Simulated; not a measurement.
## C3H4O: molecular dynamics (part 1 of 4)

System: C3H4O.
Method: RKS PBE/6-31G*.

It belongs to a series of runs on one base structure; here: dynamics from the last frame of an earlier run. Figures and captions count atoms from 1; the log counts them from 0 in places.

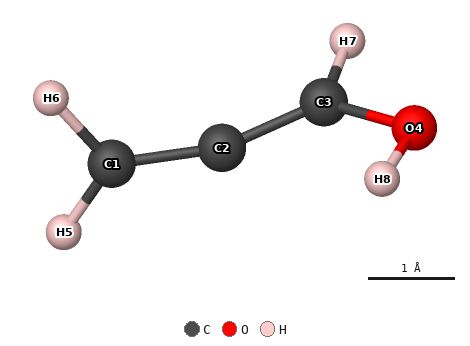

**Figure 1.** The structure as given in the input (ball-and-stick view, seen at a tilt; atoms are numbered from 1 in the order of the input).

## Input file
```yaml
crystal:
  periodic: [false, false, false]
  atoms:
    - { symbol: C, position_ang: [-0.464223, 1.362173, -0.431393] }
    - { symbol: C, position_ang: [0.109875, 0.209623, -0.239495] }
    - { symbol: C, position_ang: [0.849744, -0.763526, 0.21666] }
    - { symbol: O, position_ang: [0.344493, -2.022003, 0.561073] }
    - { symbol: H, position_ang: [-0.672185, 1.809101, -1.41641] }
    - { symbol: H, position_ang: [-0.639153, 2.117762, 0.406802] }
    - { symbol: H, position_ang: [1.905284, -0.688611, 0.373857] }
    - { symbol: H, position_ang: [-0.631047, -1.959311, 0.459272] }
basis:
  gaussian: { orbitals: "6-31G*" }
hamiltonian:
  xc: pbe
md:
  timestep: 1.0
  n_steps: 100
  ensemble: nvt_langevin
  temperature: 700.0
  initial_velocities: maxwell_boltzmann
  seed: 935354
  friction: 0.001
scf:
  lower_state_search: "off"
```

Machine: 1 thread of Arm Neoverse V1, 24 GiB of memory available, shared host.

Run as:
```bash
dft run input.yaml --threads 1 --pin off --max-ram 2048MiB --backend cpu --events-out ev --progress --plain --runs-dir out
```

## The program's output
```
Engine: dft, aarch64-unknown-linux-gnu
Functional definition: PBE
  parameter kappa = 0.804
  parameter beta = 0.06672455060314922
  exchange = pbe_x(kappa = kappa, mu = beta*pi^2/3)
  correlation = pbe_c(beta = beta)
these checks for a lower state are left out or cut short: stability, starts, cluster_reference, orbital_swaps, neighbouring_geometries, increment
804 factors; their error is unknown
mean field evaluation 1: about -5208.1410 eV, gradient 5.2e1 eV
mean field evaluation 2: about -5204.1135 eV, gradient 6.9e1 eV
mean field evaluation 4: about -5214.4107 eV, gradient 3.6e0 eV
mean field evaluation 8: about -5214.3857 eV, gradient 2.7e-1 eV
mean field evaluation 16: about -5214.3859 eV, gradient 1.7e-4 eV
mean field -5214.38585470 eV, -191.6251457227 hartree, gradient 7.8e-6 eV, S^2 0.000000; 0 other end points of the search recorded, 0 dependent functions left out
the calculation of the forces begins
reference -5214.38587480 eV, -191.6251464614 hartree; 15, 15 occupied and 53, 53 virtual orbitals, 804 factors
md step     0: t =     0.00 fs  T =   612.5 K  F+E_penalty+E_count = -5214.38585470 eV  E_kin = 0.633374 eV  (16 SCF iters)
these checks for a lower state are left out or cut short: stability, starts, cluster_reference, orbital_swaps, neighbouring_geometries, increment
804 factors; their error is unknown
mean field -5214.35983277 eV, -191.6241894344 hartree, gradient 1.3e-6 eV, S^2 0.000000; 0 other end points of the search recorded, 0 dependent functions left out
the calculation of the forces begins
reference -5214.35985294 eV, -191.6241901756 hartree; 15, 15 occupied and 53, 53 virtual orbitals, 804 factors
md step     1: t =     1.00 fs  T =   595.7 K  F+E_penalty+E_count = -5214.35983277 eV  E_kin = 0.616003 eV  (20 SCF iters)
[... from here on the SCF iterations and repeated set-up lines of each step are left out, up to the last step ...]
md step     2: t =     2.00 fs  T =   541.4 K  F+E_penalty+E_count = -5214.29481621 eV  E_kin = 0.559871 eV  (21 SCF iters)
md step     3: t =     3.00 fs  T =   496.7 K  F+E_penalty+E_count = -5214.25251091 eV  E_kin = 0.513589 eV  (22 SCF iters)
md step     4: t =     4.00 fs  T =   482.3 K  F+E_penalty+E_count = -5214.24092074 eV  E_kin = 0.498722 eV  (21 SCF iters)
md step     5: t =     5.00 fs  T =   458.6 K  F+E_penalty+E_count = -5214.22715586 eV  E_kin = 0.474200 eV  (23 SCF iters)
md step     6: t =     6.00 fs  T =   399.8 K  F+E_penalty+E_count = -5214.17355999 eV  E_kin = 0.413385 eV  (21 SCF iters)
md step     7: t =     7.00 fs  T =   364.2 K  F+E_penalty+E_count = -5214.12856955 eV  E_kin = 0.376606 eV  (22 SCF iters)
md step     8: t =     8.00 fs  T =   395.2 K  F+E_penalty+E_count = -5214.18371175 eV  E_kin = 0.408673 eV  (22 SCF iters)
md step     9: t =     9.00 fs  T =   449.3 K  F+E_penalty+E_count = -5214.24143075 eV  E_kin = 0.464603 eV  (22 SCF iters)
md step    10: t =    10.00 fs  T =   428.0 K  F+E_penalty+E_count = -5214.22004702 eV  E_kin = 0.442549 eV  (22 SCF iters)
md step    11: t =    11.00 fs  T =   409.0 K  F+E_penalty+E_count = -5214.18753053 eV  E_kin = 0.422954 eV  (22 SCF iters)
md step    12: t =    12.00 fs  T =   422.2 K  F+E_penalty+E_count = -5214.20347487 eV  E_kin = 0.436586 eV  (21 SCF iters)
md step    13: t =    13.00 fs  T =   471.2 K  F+E_penalty+E_count = -5214.25051972 eV  E_kin = 0.487269 eV  (20 SCF iters)
md step    14: t =    14.00 fs  T =   500.6 K  F+E_penalty+E_count = -5214.27556605 eV  E_kin = 0.517636 eV  (21 SCF iters)
md step    15: t =    15.00 fs  T =   469.0 K  F+E_penalty+E_count = -5214.23205079 eV  E_kin = 0.485017 eV  (21 SCF iters)
md step    16: t =    16.00 fs  T =   403.9 K  F+E_penalty+E_count = -5214.15262792 eV  E_kin = 0.417638 eV  (20 SCF iters)
md step    17: t =    17.00 fs  T =   382.5 K  F+E_penalty+E_count = -5214.13908043 eV  E_kin = 0.395556 eV  (21 SCF iters)
md step    18: t =    18.00 fs  T =   391.9 K  F+E_penalty+E_count = -5214.16247497 eV  E_kin = 0.405262 eV  (22 SCF iters)
md step    19: t =    19.00 fs  T =   354.1 K  F+E_penalty+E_count = -5214.11682085 eV  E_kin = 0.366150 eV  (21 SCF iters)
md step    20: t =    20.00 fs  T =   273.9 K  F+E_penalty+E_count = -5214.02159353 eV  E_kin = 0.283220 eV  (22 SCF iters)
md step    21: t =    21.00 fs  T =   226.0 K  F+E_penalty+E_count = -5213.97094318 eV  E_kin = 0.233653 eV  (23 SCF iters)
md step    22: t =    22.00 fs  T =   269.3 K  F+E_penalty+E_count = -5214.01550628 eV  E_kin = 0.278447 eV  (23 SCF iters)
md step    23: t =    23.00 fs  T =   355.3 K  F+E_penalty+E_count = -5214.11586660 eV  E_kin = 0.367448 eV  (21 SCF iters)
md step    24: t =    24.00 fs  T =   426.0 K  F+E_penalty+E_count = -5214.17734528 eV  E_kin = 0.440563 eV  (21 SCF iters)
md step    25: t =    25.00 fs  T =   420.8 K  F+E_penalty+E_count = -5214.15376028 eV  E_kin = 0.435188 eV  (21 SCF iters)
md step    26: t =    26.00 fs  T =   423.7 K  F+E_penalty+E_count = -5214.12904840 eV  E_kin = 0.438185 eV  (21 SCF iters)
md step    27: t =    27.00 fs  T =   427.3 K  F+E_penalty+E_count = -5214.14932906 eV  E_kin = 0.441911 eV  (21 SCF iters)
md step    28: t =    28.00 fs  T =   443.5 K  F+E_penalty+E_count = -5214.16020542 eV  E_kin = 0.458648 eV  (21 SCF iters)
md step    29: t =    29.00 fs  T =   419.5 K  F+E_penalty+E_count = -5214.13581018 eV  E_kin = 0.433770 eV  (21 SCF iters)
md step    30: t =    30.00 fs  T =   385.6 K  F+E_penalty+E_count = -5214.10611408 eV  E_kin = 0.398713 eV  (21 SCF iters)
md step    31: t =    31.00 fs  T =   384.3 K  F+E_penalty+E_count = -5214.11150618 eV  E_kin = 0.397422 eV  (21 SCF iters)
md step    32: t =    32.00 fs  T =   429.3 K  F+E_penalty+E_count = -5214.16952379 eV  E_kin = 0.443968 eV  (21 SCF iters)
md step    33: t =    33.00 fs  T =   479.2 K  F+E_penalty+E_count = -5214.23507155 eV  E_kin = 0.495532 eV  (21 SCF iters)
md step    34: t =    34.00 fs  T =   526.4 K  F+E_penalty+E_count = -5214.25829098 eV  E_kin = 0.544332 eV  (21 SCF iters)
md step    35: t =    35.00 fs  T =   565.0 K  F+E_penalty+E_count = -5214.28772079 eV  E_kin = 0.584216 eV  (23 SCF iters)
md step    36: t =    36.00 fs  T =   602.6 K  F+E_penalty+E_count = -5214.32728474 eV  E_kin = 0.623174 eV  (22 SCF iters)
md step    37: t =    37.00 fs  T =   591.7 K  F+E_penalty+E_count = -5214.28411659 eV  E_kin = 0.611825 eV  (22 SCF iters)
md step    38: t =    38.00 fs  T =   474.0 K  F+E_penalty+E_count = -5214.16856159 eV  E_kin = 0.490164 eV  (22 SCF iters)
md step    39: t =    39.00 fs  T =   376.7 K  F+E_penalty+E_count = -5214.08223630 eV  E_kin = 0.389497 eV  (22 SCF iters)
md step    40: t =    40.00 fs  T =   360.3 K  F+E_penalty+E_count = -5214.07430949 eV  E_kin = 0.372560 eV  (23 SCF iters)
md step    41: t =    41.00 fs  T =   401.5 K  F+E_penalty+E_count = -5214.11628095 eV  E_kin = 0.415189 eV  (21 SCF iters)
md step    42: t =    42.00 fs  T =   430.7 K  F+E_penalty+E_count = -5214.14817295 eV  E_kin = 0.445336 eV  (22 SCF iters)
md step    43: t =    43.00 fs  T =   414.6 K  F+E_penalty+E_count = -5214.12746392 eV  E_kin = 0.428686 eV  (22 SCF iters)
md step    44: t =    44.00 fs  T =   406.6 K  F+E_penalty+E_count = -5214.12257545 eV  E_kin = 0.420433 eV  (22 SCF iters)
md step    45: t =    45.00 fs  T =   486.0 K  F+E_penalty+E_count = -5214.19191669 eV  E_kin = 0.502593 eV  (21 SCF iters)
md step    46: t =    46.00 fs  T =   521.0 K  F+E_penalty+E_count = -5214.22226954 eV  E_kin = 0.538745 eV  (20 SCF iters)
md step    47: t =    47.00 fs  T =   483.1 K  F+E_penalty+E_count = -5214.16700853 eV  E_kin = 0.499537 eV  (22 SCF iters)
md step    48: t =    48.00 fs  T =   424.7 K  F+E_penalty+E_count = -5214.10182590 eV  E_kin = 0.439163 eV  (20 SCF iters)
md step    49: t =    49.00 fs  T =   419.4 K  F+E_penalty+E_count = -5214.09561678 eV  E_kin = 0.433723 eV  (21 SCF iters)
md step    50: t =    50.00 fs  T =   461.5 K  F+E_penalty+E_count = -5214.14540585 eV  E_kin = 0.477273 eV  (22 SCF iters)
md step    51: t =    51.00 fs  T =   483.3 K  F+E_penalty+E_count = -5214.17682928 eV  E_kin = 0.499804 eV  (22 SCF iters)
md step    52: t =    52.00 fs  T =   425.1 K  F+E_penalty+E_count = -5214.12226527 eV  E_kin = 0.439631 eV  (22 SCF iters)
md step    53: t =    53.00 fs  T =   371.6 K  F+E_penalty+E_count = -5214.04041246 eV  E_kin = 0.384303 eV  (22 SCF iters)
md step    54: t =    54.00 fs  T =   391.3 K  F+E_penalty+E_count = -5214.06281934 eV  E_kin = 0.404677 eV  (21 SCF iters)
md step    55: t =    55.00 fs  T =   466.7 K  F+E_penalty+E_count = -5214.12710834 eV  E_kin = 0.482578 eV  (20 SCF iters)
md step    56: t =    56.00 fs  T =   481.7 K  F+E_penalty+E_count = -5214.13710328 eV  E_kin = 0.498090 eV  (21 SCF iters)
md step    57: t =    57.00 fs  T =   487.3 K  F+E_penalty+E_count = -5214.13099369 eV  E_kin = 0.503906 eV  (22 SCF iters)
md step    58: t =    58.00 fs  T =   525.5 K  F+E_penalty+E_count = -5214.16563841 eV  E_kin = 0.543387 eV  (22 SCF iters)
md step    59: t =    59.00 fs  T =   594.6 K  F+E_penalty+E_count = -5214.24313916 eV  E_kin = 0.614899 eV  (21 SCF iters)
md step    60: t =    60.00 fs  T =   649.9 K  F+E_penalty+E_count = -5214.29762129 eV  E_kin = 0.672036 eV  (21 SCF iters)
md step    61: t =    61.00 fs  T =   600.9 K  F+E_penalty+E_count = -5214.24950989 eV  E_kin = 0.621363 eV  (22 SCF iters)
md step    62: t =    62.00 fs  T =   486.8 K  F+E_penalty+E_count = -5214.13314353 eV  E_kin = 0.503400 eV  (21 SCF iters)
md step    63: t =    63.00 fs  T =   470.3 K  F+E_penalty+E_count = -5214.09843984 eV  E_kin = 0.486285 eV  (22 SCF iters)
md step    64: t =    64.00 fs  T =   507.0 K  F+E_penalty+E_count = -5214.15370764 eV  E_kin = 0.524260 eV  (22 SCF iters)
md step    65: t =    65.00 fs  T =   534.9 K  F+E_penalty+E_count = -5214.20298877 eV  E_kin = 0.553157 eV  (22 SCF iters)
md step    66: t =    66.00 fs  T =   544.8 K  F+E_penalty+E_count = -5214.22271472 eV  E_kin = 0.563321 eV  (21 SCF iters)
md step    67: t =    67.00 fs  T =   587.7 K  F+E_penalty+E_count = -5214.23651510 eV  E_kin = 0.607756 eV  (22 SCF iters)
md step    68: t =    68.00 fs  T =   609.5 K  F+E_penalty+E_count = -5214.25367029 eV  E_kin = 0.630235 eV  (22 SCF iters)
md step    69: t =    69.00 fs  T =   603.0 K  F+E_penalty+E_count = -5214.25665113 eV  E_kin = 0.623528 eV  (23 SCF iters)
md step    70: t =    70.00 fs  T =   581.6 K  F+E_penalty+E_count = -5214.21547482 eV  E_kin = 0.601408 eV  (22 SCF iters)
md step    71: t =    71.00 fs  T =   516.7 K  F+E_penalty+E_count = -5214.14332146 eV  E_kin = 0.534311 eV  (22 SCF iters)
md step    72: t =    72.00 fs  T =   494.2 K  F+E_penalty+E_count = -5214.12000929 eV  E_kin = 0.511058 eV  (22 SCF iters)
md step    73: t =    73.00 fs  T =   476.5 K  F+E_penalty+E_count = -5214.12506958 eV  E_kin = 0.492777 eV  (21 SCF iters)
md step    74: t =    74.00 fs  T =   439.9 K  F+E_penalty+E_count = -5214.09046179 eV  E_kin = 0.454929 eV  (21 SCF iters)
md step    75: t =    75.00 fs  T =   409.6 K  F+E_penalty+E_count = -5214.05998748 eV  E_kin = 0.423573 eV  (22 SCF iters)
md step    76: t =    76.00 fs  T =   424.9 K  F+E_penalty+E_count = -5214.08177639 eV  E_kin = 0.439341 eV  (22 SCF iters)
md step    77: t =    77.00 fs  T =   468.2 K  F+E_penalty+E_count = -5214.13821822 eV  E_kin = 0.484144 eV  (21 SCF iters)
md step    78: t =    78.00 fs  T =   514.3 K  F+E_penalty+E_count = -5214.18068813 eV  E_kin = 0.531867 eV  (21 SCF iters)
md step    79: t =    79.00 fs  T =   501.1 K  F+E_penalty+E_count = -5214.16332512 eV  E_kin = 0.518176 eV  (21 SCF iters)
md step    80: t =    80.00 fs  T =   447.8 K  F+E_penalty+E_count = -5214.09860955 eV  E_kin = 0.463022 eV  (22 SCF iters)
md step    81: t =    81.00 fs  T =   442.8 K  F+E_penalty+E_count = -5214.08453825 eV  E_kin = 0.457937 eV  (21 SCF iters)
md step    82: t =    82.00 fs  T =   494.2 K  F+E_penalty+E_count = -5214.15727186 eV  E_kin = 0.511061 eV  (21 SCF iters)
md step    83: t =    83.00 fs  T =   508.7 K  F+E_penalty+E_count = -5214.19435329 eV  E_kin = 0.526042 eV  (21 SCF iters)
md step    84: t =    84.00 fs  T =   481.9 K  F+E_penalty+E_count = -5214.15010851 eV  E_kin = 0.498291 eV  (21 SCF iters)
md step    85: t =    85.00 fs  T =   455.8 K  F+E_penalty+E_count = -5214.10854141 eV  E_kin = 0.471321 eV  (20 SCF iters)
md step    86: t =    86.00 fs  T =   493.4 K  F+E_penalty+E_count = -5214.14481577 eV  E_kin = 0.510225 eV  (22 SCF iters)
md step    87: t =    87.00 fs  T =   561.5 K  F+E_penalty+E_count = -5214.21876085 eV  E_kin = 0.580598 eV  (21 SCF iters)
md step    88: t =    88.00 fs  T =   576.9 K  F+E_penalty+E_count = -5214.24871505 eV  E_kin = 0.596576 eV  (21 SCF iters)
md step    89: t =    89.00 fs  T =   562.9 K  F+E_penalty+E_count = -5214.20787014 eV  E_kin = 0.582116 eV  (21 SCF iters)
md step    90: t =    90.00 fs  T =   549.7 K  F+E_penalty+E_count = -5214.18466700 eV  E_kin = 0.568468 eV  (23 SCF iters)
md step    91: t =    91.00 fs  T =   625.4 K  F+E_penalty+E_count = -5214.25958979 eV  E_kin = 0.646729 eV  (23 SCF iters)
md step    92: t =    92.00 fs  T =   676.0 K  F+E_penalty+E_count = -5214.32293188 eV  E_kin = 0.698987 eV  (22 SCF iters)
md step    93: t =    93.00 fs  T =   637.2 K  F+E_penalty+E_count = -5214.27303849 eV  E_kin = 0.658933 eV  (21 SCF iters)
md step    94: t =    94.00 fs  T =   504.5 K  F+E_penalty+E_count = -5214.14285522 eV  E_kin = 0.521643 eV  (21 SCF iters)
md step    95: t =    95.00 fs  T =   399.9 K  F+E_penalty+E_count = -5214.03041503 eV  E_kin = 0.413540 eV  (22 SCF iters)
md step    96: t =    96.00 fs  T =   385.4 K  F+E_penalty+E_count = -5214.00504108 eV  E_kin = 0.398579 eV  (22 SCF iters)
md step    97: t =    97.00 fs  T =   388.5 K  F+E_penalty+E_count = -5214.03277259 eV  E_kin = 0.401746 eV  (22 SCF iters)
md step    98: t =    98.00 fs  T =   394.1 K  F+E_penalty+E_count = -5214.03588496 eV  E_kin = 0.407527 eV  (21 SCF iters)
md step    99: t =    99.00 fs  T =   399.1 K  F+E_penalty+E_count = -5214.04083713 eV  E_kin = 0.412695 eV  (22 SCF iters)
these checks for a lower state are left out or cut short: stability, starts, cluster_reference, orbital_swaps, neighbouring_geometries, increment
804 factors; their error is unknown
mean field -5214.14114035 eV, -191.6161526362 hartree, gradient 2.7e-6 eV, S^2 0.000000; 0 other end points of the search recorded, 0 dependent functions left out
the calculation of the forces begins
reference -5214.14116052 eV, -191.6161533774 hartree; 15, 15 occupied and 53, 53 virtual orbitals, 804 factors
md step   100: t =   100.00 fs  T =   506.6 K  F+E_penalty+E_count = -5214.14114035 eV  E_kin = 0.523891 eV  (22 SCF iters)
```

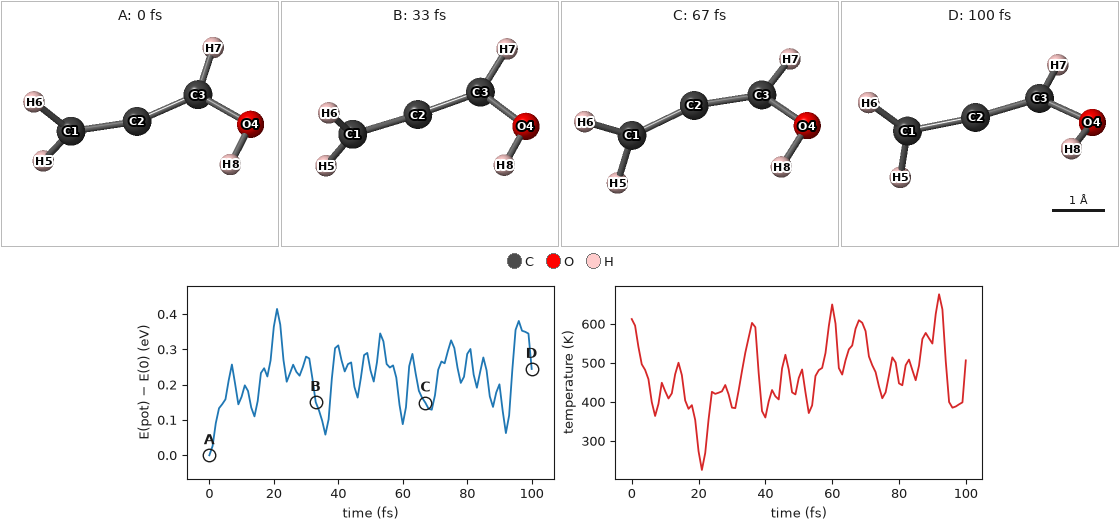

**Figure 2.** Frames of the molecular dynamics (ball-and-stick, seen at a tilt) above the curves, on which the letters mark them. The trajectory kept here has 101 frames over 100 fs. The temperature starts at 612 K, ranges from 226 to 676 K and averages 502 K over the second half. The potential energy ends 0.245 eV above its first value. After an unweighted best fit of the last frame on the first, the root-mean-square displacement is 0.18 Å, and C2 has moved furthest (0.29 Å).

```
Total energy: -5214.14116052 eV, -191.6161533774 hartree
Atom 0 at     0.135249     1.361809    -1.033166 Å, force    -0.180313    -3.835224     2.154321 eV/Å
Atom 1 at     0.272841     0.213423    -0.268800 Å, force     0.247557     3.566017    -2.254906 eV/Å
Atom 2 at     0.710339    -0.910706     0.231818 Å, force     1.812905    -0.822146    -0.960012 eV/Å
Atom 3 at    -0.022329    -1.854865     0.857890 Å, force     1.334785    -1.448767     0.589952 eV/Å
Atom 4 at    -0.258190     1.172231    -2.039230 Å, force     0.122835     0.720436    -0.140495 eV/Å
Atom 5 at     0.227121     2.317501    -0.539690 Å, force    -0.067843     0.725114    -0.247247 eV/Å
Atom 6 at     1.767943    -1.274499     0.009570 Å, force    -1.107330     0.481947     0.413009 eV/Å
Atom 7 at    -0.857071    -1.447238     0.994654 Å, force    -2.162595     0.612625     0.445378 eV/Å
Dipole moment:    -0.164263     0.157265    -0.038366 e Å
Checks for a lower state left out: stability, starts, cluster_reference, orbital_swaps, neighbouring_geometries, increment
```

## Trajectory as extended XYZ (Å, eV, eV/Å), 90 of the 101 frames kept, from step=0 to step=100
```
8
Properties=species:S:1:pos:R:3:forces:R:3 step=0 time_fs=0.0 energy=-5214.38586 temperature=612.5
C    -0.4642    1.3622   -0.4314   -0.3630   2.0701   0.3146
C     0.1099    0.2096   -0.2395    0.2912   0.6822   0.0652
C     0.8497   -0.7635    0.2167   -1.1531  -1.6404   0.3732
O     0.3445   -2.0220    0.5611    0.3820   0.3184  -0.0243
H    -0.6722    1.8091   -1.4164   -0.1137  -0.3084  -0.0792
H    -0.6392    2.1178    0.4068   -0.0409  -1.0047  -0.6273
H     1.9053   -0.6886    0.3739    0.8793  -0.0821  -0.0234
H    -0.6310   -1.9593    0.4593    0.1183  -0.0351   0.0012
8
Properties=species:S:1:pos:R:3:forces:R:3 step=1 time_fs=1.0 energy=-5214.35983 temperature=595.7
C    -0.4648    1.3629   -0.4281   -0.4730   2.2466  -0.0245
C     0.1158    0.2180   -0.2560    1.1292  -0.6099   0.6164
C     0.8520   -0.7704    0.2207   -1.5133  -0.7926   0.0906
O     0.3404   -2.0188    0.5643   -1.2583   0.0862  -0.0615
H    -0.6588    1.7870   -1.4286   -0.1874  -0.1370   0.0822
H    -0.6389    2.1032    0.4166   -0.0919  -0.8489  -0.6365
H     1.9126   -0.7146    0.4042    0.5775  -0.0227  -0.1238
H    -0.6818   -1.9766    0.4862    1.8173   0.0783   0.0570
8
Properties=species:S:1:pos:R:3:forces:R:3 step=2 time_fs=2.0 energy=-5214.29482 temperature=541.4
C    -0.4661    1.3652   -0.4250   -0.4565   2.0305  -0.5061
C     0.1226    0.2258   -0.2720    1.7812  -1.6386   1.0864
C     0.8531   -0.7780    0.2248   -1.4720  -0.0115  -0.1013
O     0.3353   -2.0159    0.5672   -2.0320  -0.2195   0.0195
H    -0.6480    1.7633   -1.4400   -0.2658   0.0534   0.2045
H    -0.6396    2.0800    0.4197   -0.1862  -0.4895  -0.4151
H     1.9264   -0.7414    0.4333    0.0225   0.0357  -0.2822
H    -0.7151   -1.9941    0.5145    2.6087   0.2393  -0.0058
```

The PBE/6-31G* dynamics run behind this (8 atoms in its input) took 1.7 min on one thread of Arm Neoverse V1. The machine was shared, so the time is rough. The program was a development build.
